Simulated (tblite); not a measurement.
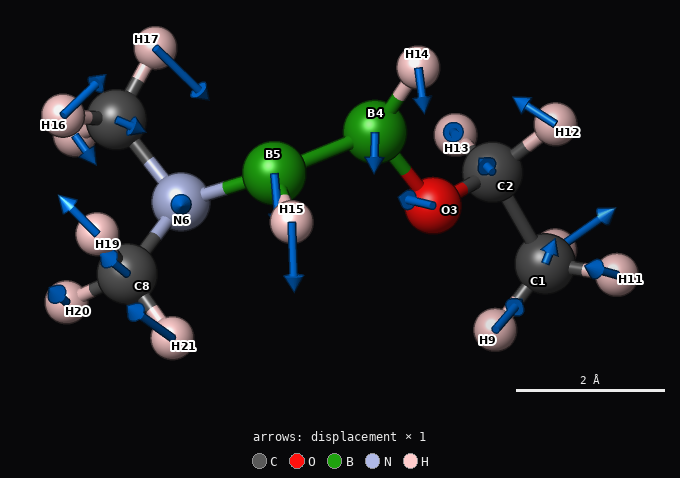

A relaxation of C4H13B2NO. The starting structure is drawn; blue arrows show the displacements, at their true length. The two geometries are superimposed by the best rigid fit.

Style: ball-and-stick. Shown at a tilt.

Level of theory: GFN2-xTB geometry optimisation, gas phase in tblite 0.8.0. 

> Atoms of which element are displaced furthest, and by how much?

Hydrogen: up to 1.19 Å, against 0.79 Å for boron.

> Describe the change and its energy.

The atom that moves furthest after the best rigid fit is an H atom (1.19 Å). Largest moves by element: H 1.19 Å, B 0.79 Å, O 0.78 Å, C 0.69 Å, N 0.55 Å. Among the contacts that change: B–N 1.534 → 1.384 Å, B–O 1.441 → 1.338 Å, C–O 1.362 → 1.408 Å, C–H 1.124 → 1.087 Å. Among the angles between lasting bonds that change: B–N–C 108.2° → 124.7°, B–N–C 112.9° → 124.2°, O–C–H 116.1° → 107.5°. Among other motions, groups turn about C–O by about 70°, C–C by about 35°. The energy falls by 52.6 kcal/mol in 105 geometry steps. The run took 1.2 s on 1 thread of Arm Neoverse N1 (shared host).
